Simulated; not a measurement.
# Does disorder add resistance in series? Al(111) layers with 50 % Ru

Two lengths of the disordered region are known. What area resistance does the third give?

Set-up. Plane waves with PAW datasets at their recommended cutoffs (420 eV for most), Fermi-Dirac smearing; ballistic transmission by layer matching. The area resistance is RA = A (h/2e²)(1/T − 1/N), with T the zone-mean transmission per spin and N the lead's channels, both averaged over a few energies near the Fermi level; for magnets each spin is taken apart, with h/e², and the two conduct in parallel. Lateral cell 2x2, PBE, a fresh random draw for each length.

The runs, with one result withheld:

| length (Å) | channels N | RA (fΩ m²) |
| --- | --- | --- |
| 9.35 | 5.463 | 1.33 |
| 18.7 | 5.490 | 3.08 |
| 28.0 | 5.477 | ? |

**Fit on the rows shown.**

Ohm's law makes RA linear in the length: the slope is (3.08 − 1.33)/(18.7 − 9.35) = 0.188 fΩ m² per Å, or 188 µΩ cm. Then 3.08 + 0.188 × 9.35. Predicted: 4.84 fΩ m².

**The withheld run.**

4.01 fΩ m², so the prediction is 21 % too high. The three lengths together give 144 µΩ cm. Single draws scatter; these runs don't part the causes of the miss, and leave the question open.

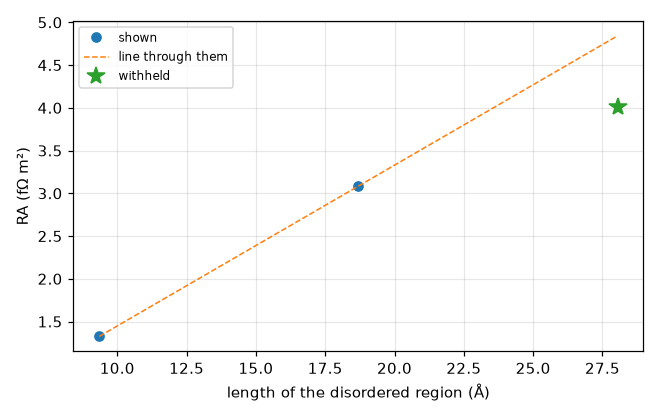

Area resistance against length.

**Limits.** The scatterers repeat sideways with the small cell. The slope is a raw one; a model of isotropic scattering puts it 1.00 times the bulk value over these lengths. Atoms sit unrelaxed on the host's lattice, and the pair may not mix at random in practice.

Wall times in the study that this comes from, which may hold more runs than are used here (SCF and transmission, PBE, k-mesh 5×5×1, cutoff 420 eV), all on 4 threads of Arm Neoverse V2, shared host:

| formula | atoms | wall time |
| --- | --- | --- |
| Al4Ru | 40 | 5.2 min |
| Al5Ru2 | 56 | 8.2 min |
| Al2Ru | 72 | 12 min |
